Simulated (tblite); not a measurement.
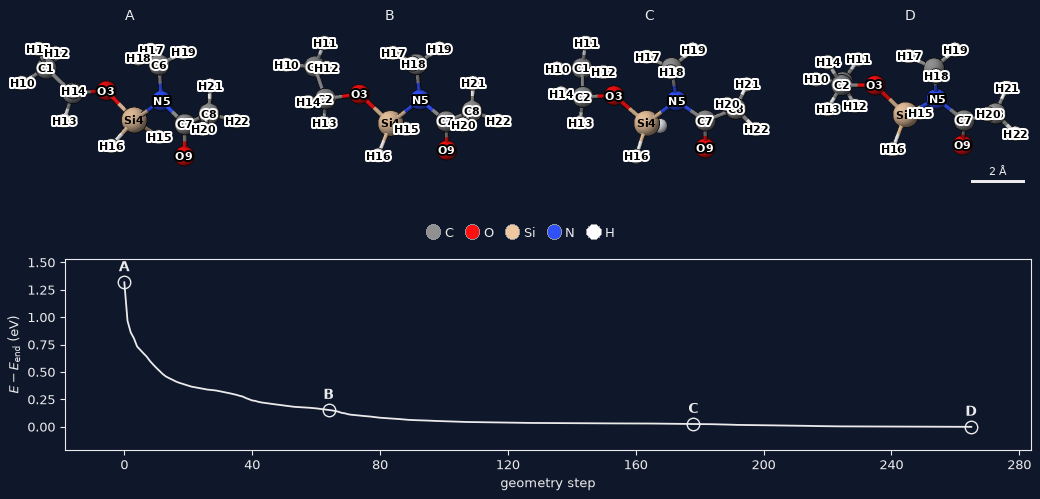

Frames of a relaxation of C$_{5}$H$_{13}$NO$_{2}$Si, marked on the history of the run. Style: ball-and-stick. Shown at a tilt.

These are results of GFN2-xTB geometry optimisation, gas phase in tblite 0.8.0, not measurements. 

### What happens along the run?

The energy falls by 1.319 eV in 265 geometry steps. The atom that moves furthest after the best rigid fit is H11 (2.29 Å). Largest moves by element: H 2.29 Å, O 1.48 Å, C 1.02 Å, Si 0.57 Å, N 0.37 Å. Among the contacts that change: Si4–O9 2.795 → 2.476 Å, N5–C7 1.423 → 1.337 Å, O3–Si4 1.706 → 1.628 Å, C7–O9 1.277 → 1.226 Å. Bond angles that change, for instance: O3–Si4–N5 113.8° → 98.3°, C2–O3–Si4 111.1° → 126.6°, Si4–N5–C7 116.1° → 107.0°. Among other motions, groups turn about C2–O3 by about 120°, O3–Si4 by about 75°, C7–C8 by about 55°. From step 0 to 64: H11 moves most (1.12 Å), energy −1.165 eV. From step 64 to 178: H21 moves most (1.03 Å), energy −0.129 eV. From step 178 to 265: H12 moves most (1.19 Å), energy −0.026 eV.

```tsv
step	E − E(0), eV
0	0.0000
1	-0.3515
2	-0.4569
3	-0.5105
4	-0.5859
5	-0.6175
6	-0.6482
7	-0.6782
8	-0.7173
9	-0.7496
10	-0.7801
23	-0.9627
37	-1.0419
50	-1.1241
64	-1.1646
77	-1.2250
91	-1.2581
104	-1.2718
117	-1.2799
131	-1.2840
144	-1.2869
158	-1.2877
171	-1.2904
184	-1.2948
198	-1.3035
211	-1.3086
225	-1.3146
238	-1.3156
252	-1.3180
265	-1.3189
```

Time and hardware: the GFN2-xTB geometry optimisation behind this (22 atoms in its input) took 8.9 s of wall time on one thread of Intel Xeon at 2.5 GHz, with a peak memory of 0.18 GiB. The host was shared with other jobs, which can slow a run.
